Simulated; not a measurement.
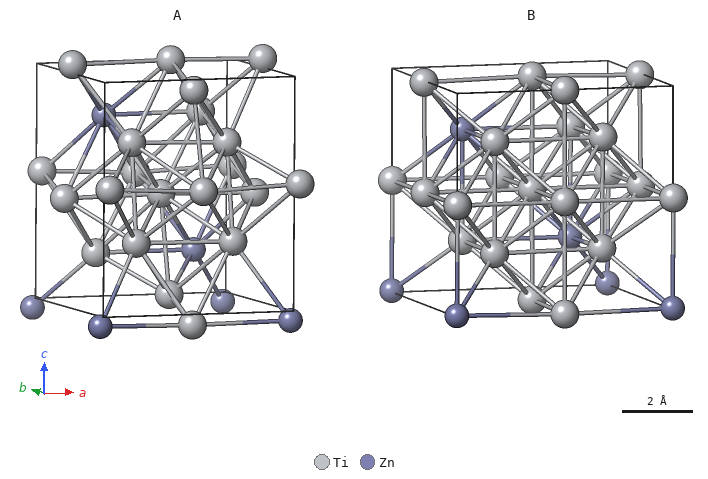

Two geometries of crystalline Ti13Zn3 (a generated structure, set up in P1) (coarse preliminary run), drawn at one scale. One is the start of a relaxation, the other its converged end. Style: ball-and-stick. Shown: the cell of the calculation, slightly off an axis.

The calculation used an electronic-structure code, DFT PBE, scalar-relativistic, plane waves, PAW. Settings: plane-wave cutoff 420 eV; k-point mesh 2 × 2 × 2; occupations gaussian; smearing width 0.1 eV; mesh shifted by (0.5, 0.5, 0.5); no spin polarisation; cell and atoms relaxed; force threshold 0.04 eV/Å; at most 50 steps.

Question: Which geometry has the lower energy?

Answer: Structure A is the relaxed one. Case: elements placed on the bcc lattice at random. A Ti atom moves most relative to the cell: 0.54 Å roughly along [0 −1 1]. By element the largest moves are Ti 0.54 Å, Zn 0.45 Å. The drawn cell changes as follows: a 6.478 → 5.723 Å (−11.6 %), b 6.478 → 6.862 Å (+5.9 %), c 6.478 → 6.822 Å (+5.3 %), α 90.0° → 93.6°, β 90.0° → 90.4°, γ 90.0° → 89.3°; the volume changes by −1.6 %. Some distances before and after: Ti–Zn 3.197 → 4.161 Å, Ti–Ti 3.227 → 4.172 Å, Ti–Ti 3.207 → 4.133 Å, Ti–Zn 3.233 → 4.155 Å. The space group stays P1 (No. 1). Over 10 accepted moves (13 points after the start) the energy falls by 1.598 eV per cell of the calculation. The largest force component goes from 0.56 to 0.016 eV/Å. Pressure: −1.88 GPa at the start and 0.07 GPa at the end. The line search rejected the trial steps at points 7, 11 of the run. At 1 point the geometry stayed and the basis and grid were re-selected for the new cell (energy shift of 7.0 meV per cell of the calculation at most each time).

Limits of the set-up: the k-point mesh is coarse for a cell with partly filled bands.

The PBE cell relaxation behind this (16 atoms in its input) took 1.7 min of wall time on 4 threads of Arm Neoverse V2, with a peak memory of 0.9 GiB. Command: `dft run input.yaml --threads 4 --pin off --max-ram 9216MiB --backend cpu --events-out ev --progress --plain --runs-dir out`. The host was shared, so the time is rough. The program was a development build.
